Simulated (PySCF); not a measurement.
**C₄H₅Cl₂FGe (SMILES CC#C[C@](F)(Cl)[GeH2][Cl]): density, localisation and related maps**

Input

```
{"job": {"kind": "uv", "xc": "B3LYP", "basis": "def2-SVPD", "nstates": 8, "ntriplets": 3}, "charge": 0, "multiplicity": 1}
C     -2.719001     0.917614     0.102726
C     -1.475665     0.188271     0.107892
C     -0.434592    -0.411252     0.107787
C      0.805200    -1.126552     0.096722
F      0.798522    -2.102739    -0.875702
Cl     1.050467    -1.958602     1.674596
Ge     2.487045    -0.019239    -0.160940
Cl     2.344986     1.607591     1.145552
H     -3.204964     0.804130    -0.865450
H     -3.378369     0.530543     0.878542
H     -2.532331     1.975136     0.284925
H      2.585306     0.480732    -1.589218
H      3.669007    -0.885147     0.196248
```

Command:

```sh
OMP_NUM_THREADS=1 python probes_run.py task.json out
```

Geometry: GFN2-xTB.

Theory: B3LYP/def2-SVPD, SCF density, gas phase (PySCF).

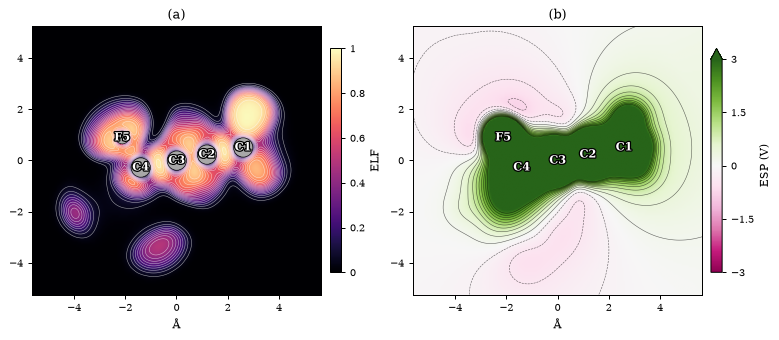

Figure 1. (a) electron localisation function; (b) electrostatic potential on the plane of atoms C3, C4 and F5. Grey discs cover the atomic cores in the ELF map.

What does the map show?

The plane passes through C and F nuclei. C–C (1.20 Å): the ELF peaks at about 0.85 between the atoms: a multiple bond. C–F (1.38 Å): the ELF peaks at about 0.85 between the atoms; a polar covalent bond. The ELF also peaks beside F5, away from the bonds: lone-pair regions. In this plane, outside the dense part of the molecule, the potential is most negative (−0.8 V) near F5.

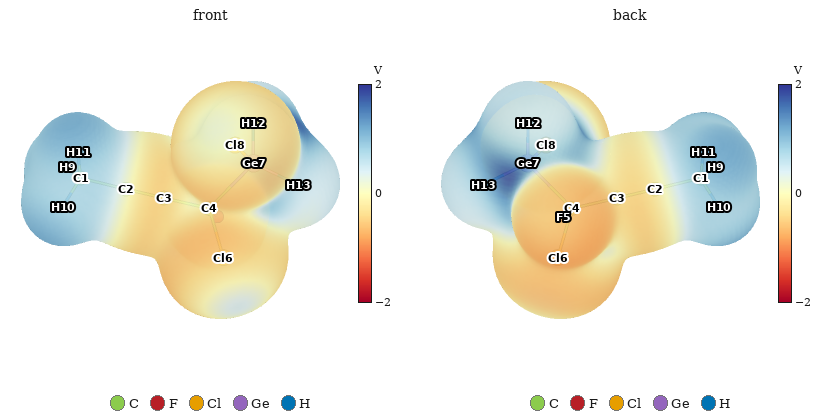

Figure 2. The molecular electrostatic potential painted on the density surface at 0.002 e/bohr³, seen from the front and from behind; the colour scale runs from red (negative) to blue (positive).

Which sites attract a positive test charge, and which a negative one?

A positive charge is drawn to the negative regions and a negative charge to the positive ones. The most negative region (about −0.8 V) lies over F5, the most positive (about +1.6 V) over Ge7. Cl6 shows a σ-hole: about +0.4 V at the tip opposite its bond, against about −0.5 V on its flanks.

How polar is the molecule by this calculation?

Its dipole moment is 2.34 D.

Cost: the TDDFT B3LYP/def2-SVPD run behind this (13 atoms in its input) took 2 min (wall time) on one thread of Arm Neoverse N1, with a peak memory of 0.97 GiB. The host was shared with other jobs, which can slow a run.
